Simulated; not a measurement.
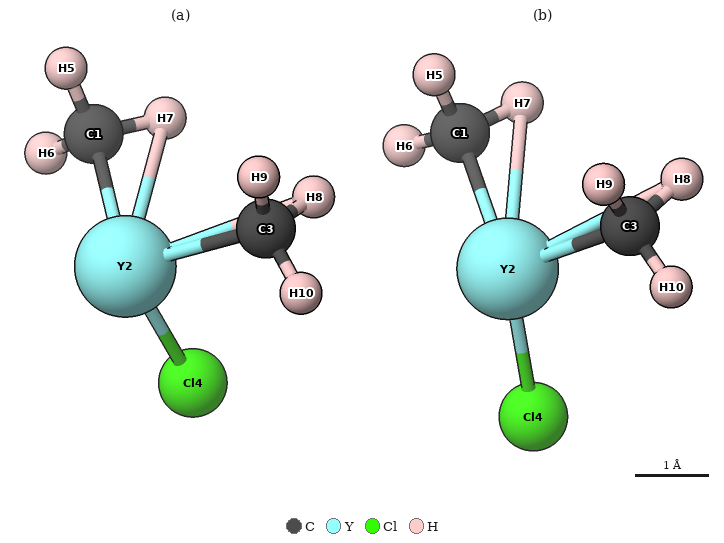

The structure of C2H6ClY before (left) and after (right) a relaxation, at one scale.

A ball-and-stick model, seen from a free direction.

The start comes from GFN2-xTB.

Theory: RKS PBE0-D4/def2-TZVP. (force threshold 0.005 eV/Å; at most 150 steps)

Describe what moved and what it gained.

The atom that moves furthest after the best rigid fit is Cl4 (0.56 Å). By element the largest moves are Cl 0.56 Å, Y 0.39 Å, H 0.34 Å, C 0.07 Å. Near-neighbour distances that change, for instance: Y2–H7 2.824 → 2.888 Å, Y2–H8 2.825 → 2.886 Å, C1–Y2 2.369 → 2.327 Å, Y2–Cl4 2.480 → 2.464 Å. Among the angles between lasting bonds that change: C1–Y2–Cl4 100.3° → 116.3°, Y2–C1–H7 102.7° → 109.6°, Y2–C3–H8 102.9° → 109.5°. Over 20 accepted moves (22 points after the start) the energy falls by 14.7 kJ/mol. The largest force component goes from 0.96 to 0.002 eV/Å. The line search rejected the trial steps at points 20, 21 of the run, counted from 0. The forces were under the threshold at step 8 (counted from 0), but the run went on from there. The run took 58 s on 4 threads of Arm Neoverse V2 (shared host).
